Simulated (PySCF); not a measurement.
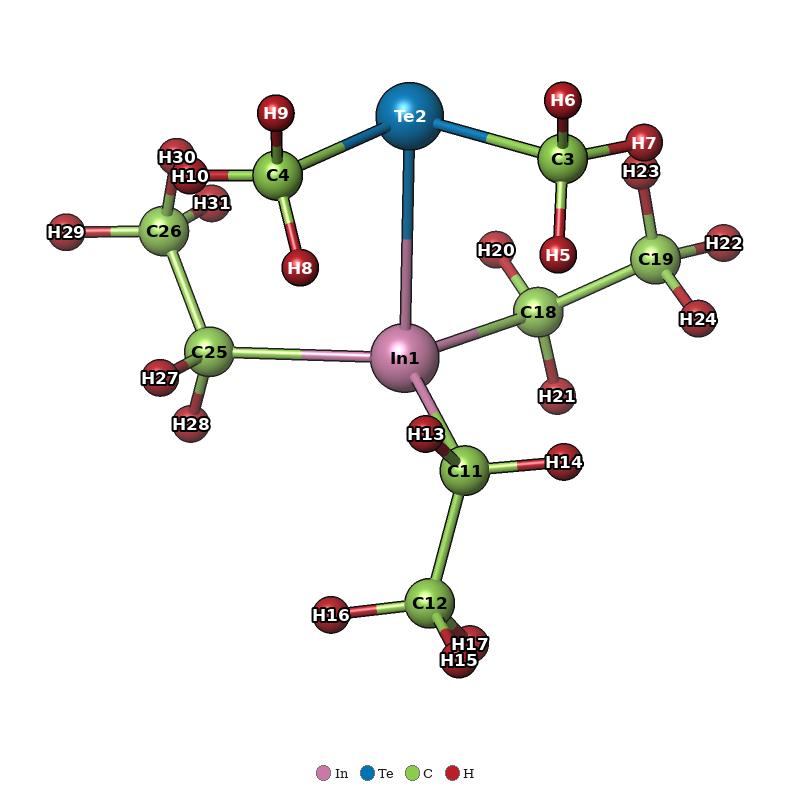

Atoms carry their numbers in the input. The geometry was computed by an optimisation with PBE0-D3(BJ)/def2-SVP. No frequency run is at hand to confirm it as a minimum.

What are the angles In1–Te2–C4, In1–C11–C12, In1–C11–H14, In1–C18–H21, In1–C25–H27, Te2–In1–C11, Te2–C3–H7, Te2–C4–H9, C3–Te2–C4, C18–In1–C25, C18–C19–H22, C25–C26–H31?

```json
{"angle": "In1–Te2–C4", "degrees": "92.5"}
{"angle": "In1–C11–C12", "degrees": "112.8"}
{"angle": "In1–C11–H14", "degrees": "108.7"}
{"angle": "In1–C18–H21", "degrees": "107.0"}
{"angle": "In1–C25–H27", "degrees": "108.3"}
{"angle": "Te2–In1–C11", "degrees": "96.6"}
{"angle": "Te2–C3–H7", "degrees": "107.1"}
{"angle": "Te2–C4–H9", "degrees": "109.9"}
{"angle": "C3–Te2–C4", "degrees": "94.9"}
{"angle": "C18–In1–C25", "degrees": "121.0"}
{"angle": "C18–C19–H22", "degrees": "112.9"}
{"angle": "C25–C26–H31", "degrees": "112.0"}
```

Cost: the PBE0-D3(BJ)/def2-SVP geometry optimisation behind this (31 atoms in its input) needed 9.5 min (wall time) on 2 threads of AMD EPYC 9R45, with a peak memory of 1.9 GiB. The host was shared with other jobs, which can slow a run.
